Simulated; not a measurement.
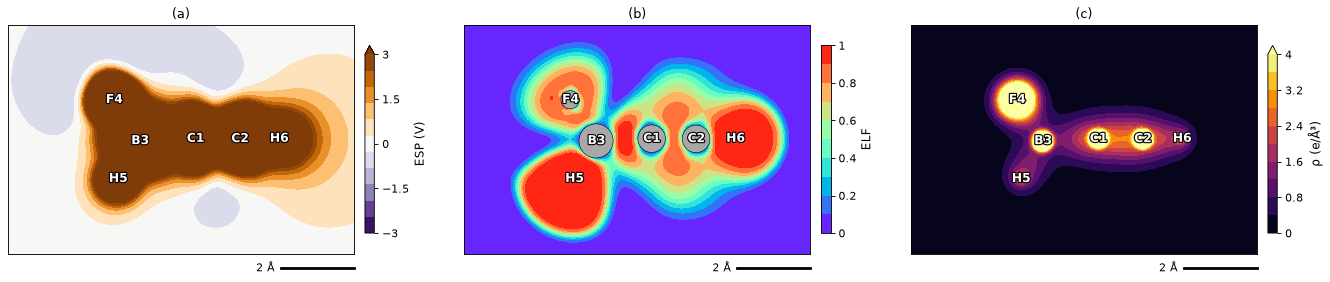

Figure 1: C₂H₂BF (SMILES C#CBF). (a) molecular electrostatic potential; (b) electron localisation function; (c) total electron density on the molecular plane. Grey discs cover the atomic cores in the ELF map.

Geometry: B3LYP/6-31G*.

Theory: isolated molecule in a Gaussian basis; Kohn-Sham density functional theory, functional PBE0.

```xyz
6

C     0.5127    0.6291   -1.0447
C     0.1843   -0.1297   -1.9344
B     0.9793    1.5409    0.0787
F     0.2486    2.5962    0.4224
H     1.9936    1.3477    0.6785
H    -0.1145   -0.7903   -2.7184
```

**Describe what can be read from this map.**

The section cuts through C, B, F and H sites.
C–C (1.21 Å): ρ at the midpoint is about 2.8 e/Å³; the ELF peaks at about 0.85 between the atoms: a short, multiple covalent bond.
B–F (1.33 Å): ρ is about 2.2 e/Å³ halfway; the ELF peaks at about 0.85 between the atoms; a shared but strongly polarised pair.
C–B (1.52 Å): ρ at the midpoint is about 1.5 e/Å³; the ELF peaks at about 0.95 between the atoms; a covalent bond.
C–H (1.07 Å): ρ at the midpoint is about 2.1 e/Å³; the ELF climbs to about 1 towards the hydrogen, as it does in any bond to H; an ordinary covalent bond to hydrogen.
B–H (1.19 Å): ρ at the midpoint is about 1.3 e/Å³; the ELF climbs to about 1 towards the hydrogen; an ordinary covalent bond to hydrogen.
The ELF also peaks beside F4, away from the bonds: lone-pair regions.
Outside the dense part of the molecule the potential is most negative (−0.8 V) near F4.

The run behind this (6 atoms in its input) needed 2.5 s on one thread of Intel Xeon 6975P-C (Granite Rapids). The command was `dft run input.yaml --threads 1 --pin off --max-ram 2610MiB --events-out events.jsonl --progress --plain --runs-dir runs`. The host was shared, so the time is rough. The program was a development build.
